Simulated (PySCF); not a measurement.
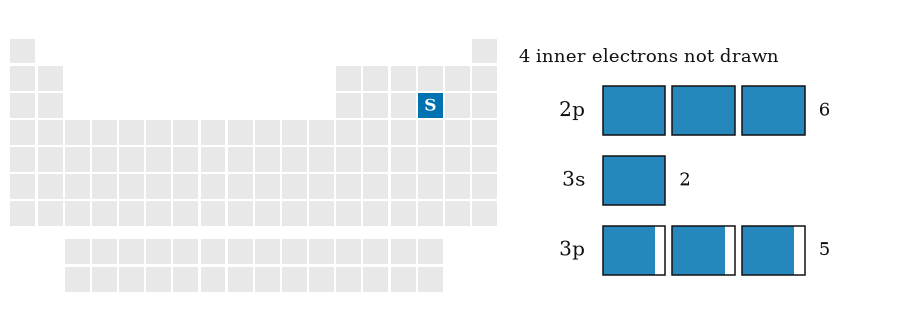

Figure 1. Left, the place of sulfur in the periodic table; right, the outer shells of the nominal configuration: a box for each of the 2l + 1 orbitals, shaded by the share of the shell that is filled, with the electron count at the right.

**Run report: S⁻, atomic calculation**

S⁻, configuration 1s2 2s2 2p6 3s2 3p5, multiplicity 2. Computed at this level: unrestricted PBE0, ANO-RCC-VQZP, spin-free X2C-1e, Gaussian nucleus (PySCF).

**The input**
```python
from pyscf import gto, scf, dft, mp, cc
import basis_set_exchange as bse
mol = gto.M(atom="S 0 0 0", charge=-1, spin=1, symmetry="D2h",
            basis=gto.basis.parse(bse.get_basis("ANO-RCC-VQZP", elements=["S"], fmt="nwchem")),
            nucmod="G")
mf = dft.UKS(mol, xc="PBE0").sfx2c1e()
mf.irrep_nelec = {'Ag': (3, 3), 'B1u': (2, 2), 'B2u': (2, 2), 'B3u': (2, 1)}
mf.kernel()
```

The script is an equivalent of what the driver set up; the driver started from orbitals of its own, so the log can be shorter than this script's would be, and it computed the properties (radii, ⟨L²⟩, response) afterwards. It held the occupations shell by shell, which the script's counts by irreducible representation don't always enforce.

Hardware: 1 CPU thread, shared host.

**Output (extracts)**
```
damping factor = 0
level_shift factor = 0
DIIS = <class 'pyscf.scf.diis.CDIIS'>
diis_start_cycle = 1
diis_space = 10
diis_damp = 0
SCF conv_tol = 1e-09
SCF conv_tol_grad = None
number electrons alpha = 9  beta = 8
XC functionals = PBE0
    C. Adamo and V. Barone.,  J. Chem. Phys. 110, 6158 (1999)
    M. Ernzerhof and G. E. Scuseria.,  J. Chem. Phys. 110, 5029 (1999)
cycle= 1 E= -399.146850662485  delta_E= -0.0059  |g|= 0.0189  |ddm|= 0.0842
cycle= 2 E= -399.147018967181  delta_E= -0.000168  |g|= 0.0131  |ddm|= 0.0402
cycle= 3 E= -399.14713787203  delta_E= -0.000119  |g|= 0.00521  |ddm|= 0.023
cycle= 4 E= -399.147154829631  delta_E= -1.7e-05  |g|= 0.000852  |ddm|= 0.00585
cycle= 5 E= -399.147156186177  delta_E= -1.36e-06  |g|= 0.000124  |ddm|= 0.00269
cycle= 6 E= -399.147156238989  delta_E= -5.28e-08  |g|= 1.97e-05  |ddm|= 0.000638
cycle= 7 E= -399.147156240033  delta_E= -1.04e-09  |g|= 2.06e-06  |ddm|= 9.44e-05
cycle= 8 E= -399.14715624004  delta_E= -7.62e-12  |g|= 2.47e-07  |ddm|= 6.55e-06
converged SCF energy = -399.14715624004  <S^2> = 0.755447  2S+1 = 2.0054396
```

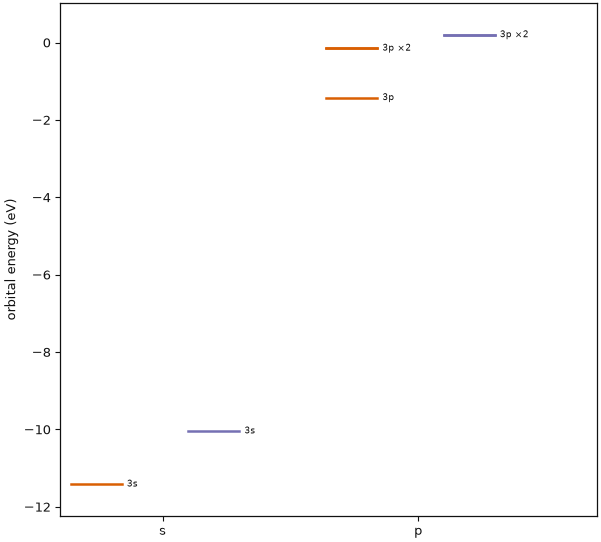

Figure 2. Orbital energies of the mean field, from the top down to −11.4 eV, by angular momentum, α spin at the left of each column and β at the right; ×n counts the orbitals under one label. The highest filled orbital is 3p β at 0.201 eV, the lowest empty one p β at 2.87 eV. A filled level above zero isn't a property of the atom (see the remarks).

**Results in brief**

```tsv
quantity	value
outcome	converged; a filled orbital lies above zero
total energy	−399.147156 hartree
⟨S²⟩	0.755
⟨L²⟩	2.03
SCF iterations	8
CPU time	0.58 s (integrals apart)
```

**Remarks**

The highest filled orbital (3p, 0.201 eV) lies above zero. That is common for anions, where the functional's self-interaction leaves the outer electrons unbound; only the finite basis holds them, so such levels depend on it.
